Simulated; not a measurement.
# Na on W(110): change of the work function

How does one ordered layer of Na (hollow site) change the work function of W(110), and what dipole does each adsorbate carry?

Calculated with an electronic-structure code; plane-wave DFT, PBE, built-in PAW.

**1. Set-up**

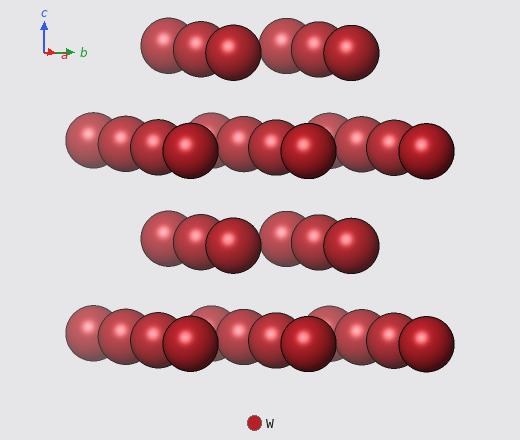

The starting structure, seen from the side, with the c axis up (tungsten red). 3×2×1 cells are drawn. Some periodic images of atoms are drawn too.

The cell holds 4 atoms: 4 W. Its edges and angles: a = 2.737 Å, b = 2.737 Å, c = 24.703 Å, α = 90.0°, β = 90.0°, γ = 70.5°. Vacuum lies along c.

**2. The clean slab**

The bare slab comes first, as the zero from which every change is counted. The two lowest layers are held at bulk places and the upper ones relax. The dipole correction removes the false field that a one-sided slab makes across the periodic vacuum, so each face gets a flat vacuum level of its own.

input.yaml

```yaml
crystal:
  lattice:
    - [2.2344574285, -1.58, 0.0]
    - [2.2344574285, 1.58, 0.0]
    - [0.0, 0.0, 24.7033722856]
  atoms:
    - { symbol: W, position: [0.0, 0.0, 0.3643227287] }
    - { symbol: W, position: [0.5, 0.5, 0.4547742429] }
    - { symbol: W, position: [0.0, 0.0, 0.5452257571] }
    - { symbol: W, position: [0.5, 0.5, 0.6356772713] }
kpoints:
  mp_grid: { grid: [12, 12, 1] }
hamiltonian:
  xc: pbe
scf:
  occupations: { method: fermi_dirac, width: 0.1 }
  convergence: { dr2_threshold: 1.0e-08 }
efield:
  axis: 3
  dipole_correction: true
  ramp_position: 0.97
  ramp_width: 0.06
relax:
  f_tol: 0.02
  max_steps: 60
  constraints: [{ sites: [0, 1] }]
output:
  write_potential: true
  write_density: true
  volumetric_format: npy
```

Started as:

```
> dft run input.yaml --threads 4 --pin off --max-ram 6144MiB --backend cpu --events-out ev --progress --plain --runs-dir out
```

Numbers of over 12 decimals in the logs are rounded to 6 here.

The program printed:

```text
Engine: dft, aarch64-unknown-linux-gnu
Pseudopotentials: kind: paw
Pseudopotential: W, paw, valence charge 14, recommended cutoff 420 eV (normal), W.paw
Functional definition: PBE
  parameter kappa = 0.804
  parameter beta = 0.066725
  exchange = pbe_x(kappa = kappa, mu = beta*pi^2/3)
  correlation = pbe_c(beta = beta)
Crystal: 4 atoms, lattice volume = 174.428 Å³
Basis set: ecut = 420 eV, 3461 PW (Γ), exchange–correlation on 40×40×360 points (8 copies of the dense FFT grid, shifted against one another)
Bands: 34, of which v1, the nominal top of the filled ones, is band 28 counted from 1 (27 counted from 0)
Symmetry: 4 space group operations
k-points: 43 of 144
Non-local potential: W, projectors of the file, l = 0: 3, l = 1: 2, l = 2: 2, l = 3: 1
PAW form: soft (Blöchl's): semilocal exchange-correlation on the pseudo side does not see the compensation charge
PAW one-centre angular grid: W, 590 points (default); XC on 64 Gauss nodes
Initial density: superposition of atomic densities (neutral atoms: chi_scale 0, normalization atom), corrected by the library's trained network
Initial wavefunctions: pseudopotential atomic-orbital guess
Functional: x = pbe(κ = 0.804, μ = 0.219515), c = pbe(β = 0.066725)
SCF iter   1: F=—  HF=-41536.547941 eV  |F-HF|=—  |Δ(HF+E_count)|=         —  Δρ=9.69e-3  dr2=1.99e0  ethr=1.77e-3  p=0.000 e·Å  D=4.83e-14 V/Å  ΔV_dip=-0.00 eV  dr2_dipole=2.75e-7  V_vac-E_F(+/−)=5.06/5.06 eV  ⟨swp⟩=7.9  Hψ=15776  notcnv=0  defer=16
efield: sawtooth ramp at fractional position 0.9700 (set: `efield.ramp_position`, or a place that a band, a saddle search or an elastic batch's reference lends), width 0.0600; the density the first Hamiltonian is built on has a dipole p = 0.000 e·Å; the dipole correction subtracts the counter field D = 4.83e-14 V/Å, which shifts the + side's vacuum level by -0.00 eV against the − side's; the planar-averaged density in the ramp window peaks in size at 1.1e-5 e/Å³
automatic band count: the SCF goes on with 40 bands, as 34 were too few: the levels above may hold too much charge
preconditioner: auto → LDOS  [metal: Δε(μ)=0.044 eV  Ē_g=6.098 eV  σ=0.100 eV  W_gap=0.11  n_scr=16 (ndim 8)  ℏωp=13.8 eV  f_vac=0.562  D(μ)=3.18/eV (n_scr^D=14)  β→1.0]
SCF iter   2: F=—  HF=-41536.463454 eV  |F-HF|=—  |Δ(HF+E_count)|=   8.45e-2  Δρ=3.80e-3  dr2=1.53e-1  ethr=1.77e-3  p=-0.000 e·Å  D=-1.41e-5 V/Å  ΔV_dip=0.00 eV  dr2_dipole=9.40e-8  V_vac-E_F(+/−)=4.91/4.91 eV  ⟨swp⟩=2.0  Hψ=2409  notcnv=0  defer=46
SCF iter   3: F=—  HF=-41536.454051 eV  |F-HF|=—  |Δ(HF+E_count)|=   9.40e-3  Δρ=7.33e-4  dr2=4.77e-3  ethr=2.73e-4  p=-0.000 e·Å  D=-5.84e-6 V/Å  ΔV_dip=0.00 eV  dr2_dipole=2.39e-8  V_vac-E_F(+/−)=4.90/4.90 eV  ⟨swp⟩=1.9  Hψ=2195  notcnv=0  defer=48
SCF iter   4: F=—  HF=-41536.453645 eV  |F-HF|=—  |Δ(HF+E_count)|=   4.05e-4  Δρ=2.26e-4  dr2=2.83e-4  ethr=8.51e-6  p=-0.000 e·Å  D=-2.80e-6 V/Å  ΔV_dip=0.00 eV  dr2_dipole=3.72e-9  V_vac-E_F(+/−)=4.90/4.90 eV  ⟨swp⟩=2.2  Hψ=2210  notcnv=0  defer=48
SCF iter   5: F=—  HF=-41536.453613 eV  |F-HF|=—  |Δ(HF+E_count)|=   3.19e-5  Δρ=8.21e-5  dr2=9.88e-6  ethr=5.05e-7  p=-0.000 e·Å  D=-1.59e-6 V/Å  ΔV_dip=0.00 eV  dr2_dipole=4.22e-10  V_vac-E_F(+/−)=4.90/4.90 eV  ⟨swp⟩=2.8  Hψ=2489  notcnv=0  defer=48
SCF iter   6: F=—  HF=-41536.453677 eV  |F-HF|=—  |Δ(HF+E_count)|=   6.37e-5  Δρ=1.85e-5  dr2=1.78e-6  ethr=1.76e-8  p=-0.000 e·Å  D=-3.90e-7 V/Å  ΔV_dip=0.00 eV  dr2_dipole=1.89e-13  V_vac-E_F(+/−)=4.90/4.90 eV  ⟨swp⟩=3.0  Hψ=2817  notcnv=0  defer=46
SCF iter   7: F=—  HF=-41536.453677 eV  |F-HF|=—  |Δ(HF+E_count)|=   1.78e-7  Δρ=5.89e-6  dr2=9.96e-8  ethr=3.18e-9  p=-0.000 e·Å  D=-1.01e-7 V/Å  ΔV_dip=0.00 eV  dr2_dipole=4.45e-13  V_vac-E_F(+/−)=4.90/4.90 eV  ⟨swp⟩=2.1  Hψ=2209  notcnv=0  defer=46
SCF iter   8: F=—  HF=-41536.453677 eV  |F-HF|=—  |Δ(HF+E_count)|=   1.72e-7  Δρ=2.08e-6  dr2=1.13e-8  ethr=1.79e-11  p=-0.000 e·Å  D=-4.92e-8 V/Å  ΔV_dip=0.00 eV  dr2_dipole=1.60e-13  V_vac-E_F(+/−)=4.90/4.90 eV  ⟨swp⟩=12.3  Hψ=12544  notcnv=0
SCF iter   9: F=-41536.453677 eV  HF=-41536.453677 eV  |F-HF|=3.00e-9  |Δ(HF+E_count)|=   2.46e-9  Δρ=6.34e-7  dr2=1.01e-9  ethr=1.79e-11  p=-0.000 e·Å  D=-1.29e-8 V/Å  ΔV_dip=0.00 eV  dr2_dipole=2.00e-15  V_vac-E_F(+/−)=4.90/4.90 eV  ⟨swp⟩=10.8  Hψ=10717  notcnv=0
SCF 1 converged in 9 iterations: F = -41536.453677 eV  dr2 = 1.01e-9
  greatest PAW one-centre occupation: 1.000 electrons in one spin orbital (limit 2), on the W atom at site 0 (counted from 0), in its partial waves of l = 0
relax step   1: F+E_penalty+E_count = -41536.45367728 eV  Δ(F+E_penalty+E_count) = +0.000e0 eV  max|allowed force component| = 6.535e-1 eV/Å  Δτ_max = 0.0000 Å  (9 SCF iters, accepted)
Bands: 40, of which v1, the nominal top of the filled ones, is band 28 counted from 1 (27 counted from 0)
Initial density: handed on by an earlier stage of this run
Initial wavefunctions: those handed on with the density
iter 1 solved again at ethr=9.58e-4 eV; its pass at ethr=3.10e-3 eV (dr2=5.36e-1 eV) is discarded
SCF iter   1: F=—  HF=-41536.451066 eV  |F-HF|=—  |Δ(HF+E_count)|=         —  Δρ=7.55e-3  dr2=5.51e-1  ethr=9.58e-4  p=-0.000 e·Å  D=-4.95e-7 V/Å  ΔV_dip=0.00 eV  dr2_dipole=8.25e-2  V_vac-E_F(+/−)=4.92/4.92 eV  ⟨swp⟩=1.6  Hψ=6453  notcnv=0  defer=49
efield: sawtooth ramp at fractional position 0.9700 (set: `efield.ramp_position`, or a place that a band, a saddle search or an elastic batch's reference lends), width 0.0600; the density the first Hamiltonian is built on has a dipole p = -0.000 e·Å; the dipole correction subtracts the counter field D = -4.95e-7 V/Å, which shifts the + side's vacuum level by +0.00 eV against the − side's; the planar-averaged density in the ramp window peaks in size at 4.2e-6 e/Å³
preconditioner: auto → LDOS  [metal: Δε(μ)=0.008 eV  Ē_g=6.108 eV  σ=0.100 eV  W_gap=0.02  n_scr=16 (ndim 8)  ℏωp=13.8 eV  f_vac=0.561  D(μ)=3.03/eV (n_scr^D=12)  β→1.0]
SCF iter   2: F=—  HF=-41536.439070 eV  |F-HF|=—  |Δ(HF+E_count)|=   1.20e-2  Δρ=5.12e-3  dr2=1.98e-1  ethr=9.58e-4  p=0.007 e·Å  D=7.37e-3 V/Å  ΔV_dip=-0.18 eV  dr2_dipole=2.51e-3  V_vac-E_F(+/−)=4.72/4.90 eV  ⟨swp⟩=2.7  Hψ=2768  notcnv=0  defer=49
SCF iter   3: F=—  HF=-41536.411545 eV  |F-HF|=—  |Δ(HF+E_count)|=   2.75e-2  Δρ=1.14e-3  dr2=8.39e-3  ethr=3.53e-4  p=0.005 e·Å  D=5.11e-3 V/Å  ΔV_dip=-0.13 eV  dr2_dipole=6.86e-5  V_vac-E_F(+/−)=4.79/4.91 eV  ⟨swp⟩=2.4  Hψ=2949  notcnv=0  defer=49
[...]
SCF iter   4: F=—  HF=-41536.466251 eV  |F-HF|=—  |Δ(HF+E_count)|=   1.02e-3  Δρ=1.79e-4  dr2=1.18e-4  ethr=9.14e-6  p=0.004 e·Å  D=3.68e-3 V/Å  ΔV_dip=-0.09 eV  dr2_dipole=5.75e-7  V_vac-E_F(+/−)=4.81/4.90 eV  ⟨swp⟩=2.5  Hψ=2483  notcnv=0  defer=49
SCF iter   5: F=—  HF=-41536.466259 eV  |F-HF|=—  |Δ(HF+E_count)|=   8.38e-6  Δρ=5.43e-5  dr2=8.97e-6  ethr=2.11e-7  p=0.003 e·Å  D=3.19e-3 V/Å  ΔV_dip=-0.08 eV  dr2_dipole=8.65e-7  V_vac-E_F(+/−)=4.82/4.90 eV  ⟨swp⟩=2.2  Hψ=2723  notcnv=0  defer=49
SCF iter   6: F=—  HF=-41536.466316 eV  |F-HF|=—  |Δ(HF+E_count)|=   5.67e-5  Δρ=1.68e-5  dr2=2.41e-6  ethr=1.60e-8  p=0.003 e·Å  D=2.93e-3 V/Å  ΔV_dip=-0.07 eV  dr2_dipole=2.51e-8  V_vac-E_F(+/−)=4.83/4.90 eV  ⟨swp⟩=2.8  Hψ=3011  notcnv=0  defer=49
SCF iter   7: F=—  HF=-41536.466316 eV  |F-HF|=—  |Δ(HF+E_count)|=   9.86e-8  Δρ=6.68e-6  dr2=1.22e-7  ethr=4.30e-9  p=0.003 e·Å  D=2.81e-3 V/Å  ΔV_dip=-0.07 eV  dr2_dipole=1.62e-9  V_vac-E_F(+/−)=4.83/4.90 eV  ⟨swp⟩=2.0  Hψ=2145  notcnv=0  defer=49
SCF iter   8: F=—  HF=-41536.466316 eV  |F-HF|=—  |Δ(HF+E_count)|=   1.35e-7  Δρ=2.67e-6  dr2=2.97e-8  ethr=2.18e-10  p=0.003 e·Å  D=2.77e-3 V/Å  ΔV_dip=-0.07 eV  dr2_dipole=8.21e-10  V_vac-E_F(+/−)=4.83/4.90 eV  ⟨swp⟩=3.0  Hψ=3074  notcnv=0  defer=49
SCF iter   9: F=-41536.466316 eV  HF=-41536.466316 eV  |F-HF|=3.78e-9  |Δ(HF+E_count)|=   1.99e-8  Δρ=7.34e-7  dr2=1.32e-9  ethr=1.79e-11  p=0.003 e·Å  D=2.76e-3 V/Å  ΔV_dip=-0.07 eV  dr2_dipole=4.87e-13  V_vac-E_F(+/−)=4.83/4.90 eV  ⟨swp⟩=11.2  Hψ=11212  notcnv=0
SCF 3 converged in 9 iterations: F = -41536.466316 eV  dr2 = 1.32e-9
relax step   3: F+E_penalty+E_count = -41536.46631625 eV  Δ(F+E_penalty+E_count) = -1.264e-2 eV  max|allowed force component| = 9.000e-2 eV/Å  Δτ_max = 0.0345 Å  (9 SCF iters, accepted)
SCF iter   1: F=—  HF=-41536.467007 eV  |F-HF|=—  |Δ(HF+E_count)|=         —  Δρ=7.95e-4  dr2=4.51e-3  ethr=1.73e-4  p=0.003 e·Å  D=2.76e-3 V/Å  ΔV_dip=-0.07 eV  dr2_dipole=5.29e-4  V_vac-E_F(+/−)=4.83/4.90 eV  ⟨swp⟩=2.1  Hψ=2956  notcnv=0  defer=49
efield: sawtooth ramp at fractional position 0.9700 (set: `efield.ramp_position`, or a place that a band, a saddle search or an elastic batch's reference lends), width 0.0600; the density the first Hamiltonian is built on has a dipole p = 0.003 e·Å; the dipole correction subtracts the counter field D = 2.76e-3 V/Å, which shifts the + side's vacuum level by -0.07 eV against the − side's; the planar-averaged density in the ramp window peaks in size at 2.5e-6 e/Å³
preconditioner: auto → LDOS  [metal: Δε(μ)=0.042 eV  Ē_g=6.069 eV  σ=0.100 eV  W_gap=0.10  n_scr=16 (ndim 8)  ℏωp=13.8 eV  f_vac=0.561  D(μ)=3.08/eV (n_scr^D=14)  β→1.0]
SCF iter   2: F=—  HF=-41536.466780 eV  |F-HF|=—  |Δ(HF+E_count)|=   2.28e-4  Δρ=3.58e-4  dr2=1.22e-3  ethr=8.05e-6  p=0.002 e·Å  D=2.05e-3 V/Å  ΔV_dip=-0.05 eV  dr2_dipole=4.65e-5  V_vac-E_F(+/−)=4.85/4.90 eV  ⟨swp⟩=2.0  Hψ=2582  notcnv=0  defer=49
SCF iter   3: F=—  HF=-41536.466694 eV  |F-HF|=—  |Δ(HF+E_count)|=   8.63e-5  Δρ=1.37e-4  dr2=1.44e-4  ethr=2.17e-6  p=0.002 e·Å  D=2.31e-3 V/Å  ΔV_dip=-0.06 eV  dr2_dipole=1.26e-5  V_vac-E_F(+/−)=4.84/4.90 eV  ⟨swp⟩=2.0  Hψ=2277  notcnv=0  defer=49
SCF iter   4: F=—  HF=-41536.466671 eV  |F-HF|=—  |Δ(HF+E_count)|=   2.26e-5  Δρ=3.26e-5  dr2=6.82e-6  ethr=2.57e-7  p=0.002 e·Å  D=2.20e-3 V/Å  ΔV_dip=-0.05 eV  dr2_dipole=8.21e-7  V_vac-E_F(+/−)=4.84/4.90 eV  ⟨swp⟩=3.4  Hψ=3097  notcnv=0  defer=49
SCF iter   5: F=—  HF=-41536.466723 eV  |F-HF|=—  |Δ(HF+E_count)|=   5.19e-5  Δρ=1.10e-5  dr2=2.53e-7  ethr=1.22e-8  p=0.002 e·Å  D=2.19e-3 V/Å  ΔV_dip=-0.05 eV  dr2_dipole=5.45e-9  V_vac-E_F(+/−)=4.84/4.90 eV  ⟨swp⟩=2.5  Hψ=2375  notcnv=0  defer=49
SCF iter   6: F=—  HF=-41536.466723 eV  |F-HF|=—  |Δ(HF+E_count)|=   2.64e-7  Δρ=4.53e-6  dr2=3.51e-8  ethr=4.52e-10  p=0.002 e·Å  D=2.20e-3 V/Å  ΔV_dip=-0.05 eV  dr2_dipole=1.76e-10  V_vac-E_F(+/−)=4.84/4.90 eV  ⟨swp⟩=2.8  Hψ=3016  notcnv=0  defer=49
SCF iter   7: F=-41536.466723 eV  HF=-41536.466723 eV  |F-HF|=5.62e-9  |Δ(HF+E_count)|=   7.87e-8  Δρ=1.73e-6  dr2=9.37e-9  ethr=1.79e-11  p=0.002 e·Å  D=2.20e-3 V/Å  ΔV_dip=-0.05 eV  dr2_dipole=1.47e-12  V_vac-E_F(+/−)=4.84/4.90 eV  ⟨swp⟩=11.5  Hψ=11417  notcnv=0
SCF 4 converged in 7 iterations: F = -41536.466723 eV  dr2 = 9.37e-9
relax step   4: F+E_penalty+E_count = -41536.46672319 eV  Δ(F+E_penalty+E_count) = -4.069e-4 eV  max|allowed force component| = 1.129e-2 eV/Å  Δτ_max = 0.0139 Å  (7 SCF iters, accepted)
NSCF: frozen V_eff on 43 k-points
the band table was solved once a step of the walk had ended and its energy, with any forces and stress, was formed, with the checks that follow a solve (9077 applications of the Hamiltonian). They found nothing against the state; the energy, forces and stress were not computed again (output.eigenvalues in the input reference)
WARN: The output density's exchange-correlation potential varies sharply where the density is thin. Do not read a vacuum level from v_tot or v_xc, or from such a field of the output density. On a cell that repeats whose density bears no net charge and no dipole along the vacuum's axis use v_es (v_loc + v_h of the components); under efield.dipole_correction with no amplitude use v_es + v_field, which holds any externa [...]
SCF converged after 7 iterations
Free energy (F): -41536.466723 eV
Harris-Foulkes:  -41536.466723 eV  (|F-HF|=5.62e-9)
Internal energy: -41536.366955 eV  (E = F + TS)
E sigma→0 (E₀):  -41536.416839 eV
Entropy (-TS):   -0.099768 eV (-24.942 meV/atom)
Fermi energy:    5.203880 eV
Dipole field:    D = 0.002197 V/Å  (p = 0.002118 e·Å, saw-weighted, corrected)
Work function:   Φ+ = 4.8447 eV   Φ− = 4.8989 eV
Levels:          The Fermi level and band energies are counted from a zero that moves with the ramp; work functions are not
--- Per-component energies (eV) ---
  E_band       = -1291.057252
  E_kinetic    = 1792.505389
  E_local      = -71121.557986  (includes V_loc(G=0)·N_el)
  E_nonlocal   = 4.576205
  E_hartree    = 34741.224857
  E_xc         = -1063.352008
  E_vxc        = -949.335307  (∫ρ·V_xc dr)
  E_paw        = -34249.938996  (= ΣΔE_a)
  E_vpaw       = -499.704010  (= ΣTr[D̂ρ^β])
  E_aug_tail   = -0.000235  (compensation charges beyond the density's cutoff)
  E_efield     = 0.000002  (sawtooth field / dipole correction)
  E_vefield    = -0.001025  (∫n·V_field dr)
  E_ewald      = 28360.175817
  E_smearing   = -0.099768  (= −TS)
  E_closure    = 0.000000  (closes the sum)
  Σ components = -41536.466723   (vs F -41536.466723, Δ=0.00e0)
--- Forces (eV/Å), atoms counted from 1 ---
  atom   1  W      0.00000000     0.00000000     0.36117719
  atom   2  W      0.00000000    -0.00000000    -0.34159745
  atom   3  W      0.00000000    -0.00000000    -0.00830039
  atom   4  W      0.00000000    -0.00000000    -0.01129452
  max |Σ_I F_I| component: 1.52e-5 eV/Å
--- Band table (eV; the first three rows and the last of 43) ---
  k-point 0: bands = [... 24 lower, 3.7540, 3.7892, 3.9762, 4.5401, 4.8127, 5.7605, 6.0199, 6.9297, ... 8 higher]
  k-point 1: bands = [... 24 lower, 3.5720, 3.7614, 4.1231, 4.4811, 4.8136, 5.3411, 6.2452, 6.7515, ... 8 higher]
  k-point 2: bands = [... 24 lower, 3.3977, 3.5331, 3.9616, 4.3822, 4.9156, 5.2947, 6.6226, 6.6532, ... 8 higher]
  k-point 42: bands = [... 24 lower, 3.7933, 5.7375, 5.8442, 6.2645, 6.3571, 6.8712, 7.2505, 8.8378, ... 8 higher]
--- Relaxed structure (4 steps of the walk, 3 accepted, 0 SCFs on fresh bases) ---
  F+E_penalty+E_count = -41536.46672319 eV   max|allowed force component| = 1.129e-2 eV/Å
  atoms:
    - { symbol: W, position: [0.0, 0.0, 0.3643227287] }
    - { symbol: W, position: [0.5, 0.5, 0.4547742429] }
    - { symbol: W, position: [-6.653932873616286e-19, 6.653932873616286e-19, 0.546759] }
    - { symbol: W, position: [0.5, 0.5, 0.635499] }
```

Run time: 25 s. Hardware: 4 threads of Arm Neoverse V2, shared host; peak memory 0.58 GiB.

Relaxation path:

| step | energy less that of the first step (eV) | largest force component (eV/Å) |
| --- | --- | --- |
| 1 | 0.0000 | 0.6535 |
| 2 | 0.0440 | 1.3654 |
| 3 | -0.0126 | 0.0900 |
| 4 | -0.0130 | 0.0113 |

Relaxation step 2 was tried and not accepted.

The run keeps the 4 symmetry operations that it works with, so distortions that break them were not tested.

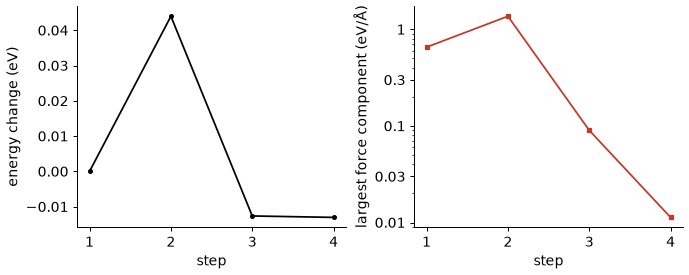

Energy and largest force along the relaxation.

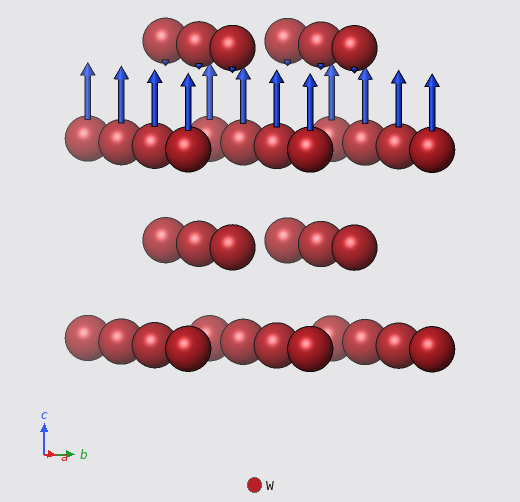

Displacements in the relaxation, exaggerated; the longest in the cell stands for 0.04 Å. 3×2×1 cells are drawn. Some periodic images of atoms are drawn too.

The atoms that moved most (Å):

| atom | dx | dy | dz | length |
| --- | --- | --- | --- | --- |
| W3 | 0.000 | 0.000 | 0.038 | 0.038 |

Final coordinates:

```cif
data_structure
_symmetry_space_group_name_H-M 'P 1'
_symmetry_Int_Tables_number 1
_cell_length_a 2.7366
_cell_length_b 2.7366
_cell_length_c 24.7034
_cell_angle_alpha 90.000
_cell_angle_beta 90.000
_cell_angle_gamma 70.529
_cell_volume 174.43
loop_
_atom_site_label
_atom_site_type_symbol
_atom_site_fract_x
_atom_site_fract_y
_atom_site_fract_z
_atom_site_occupancy
W1 W 0.00000 0.00000 0.36432 1
W2 W 0.50000 0.50000 0.45477 1
W3 W 0.00000 0.00000 0.54676 1
W4 W 0.50000 0.50000 0.63550 1
```

Numbers from this step:

```yaml
energy_at_zero_smearing: -41536.4168 eV
work_function_upper_face: 4.845 eV
work_function_lower_face: 4.899 eV
dipole_along_the_normal: 0.002118 e·Å
step_between_the_vacuum_levels: -0.05427 eV
```

Running mean over 2.234 Å of the planar mean; the ramp of the sawtooth is left out. Table of electron's electrostatic potential energy less the Fermi level by z:

| z (Å) | electron's electrostatic potential energy less the Fermi level (eV) |
| --- | --- |
| 4 | 4.90 |
| 6 | 4.75 |
| 8 | -5.75 |
| 10 | -12.6 |
| 12 | -12.5 |
| 14 | -13.0 |
| 16 | -11.5 |
| 18 | 4.06 |
| 20 | 4.84 |

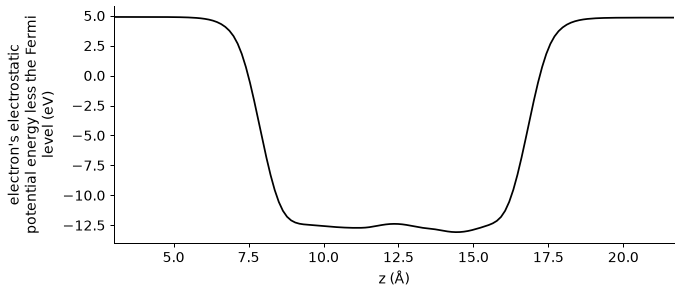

Electron's electrostatic potential energy less the Fermi level, plotted against z.

The relaxation took 4 steps and lowered the energy by 0.013 eV; the largest force on the free atoms ends at 0.011 eV/Å.

The work function of the upper face is 4.84 eV.

(Part 1 of 2 ends here.)

[Logs are printed without paths, hosts, clocks, repeated set-up lines and the standing remarks that a program may print on its own settings, such as how far it seeks lower states.]

[Hosts, paths, dates, database ids (printed as entryN), source tags and the programs' standing remarks are cut or masked in the printed files.]

[Maps of the electrostatic potential energy from the program leave out the sawtooth potential of an applied field or a dipole correction, so their vacuum need not be flat; planar profiles and work functions include it.]
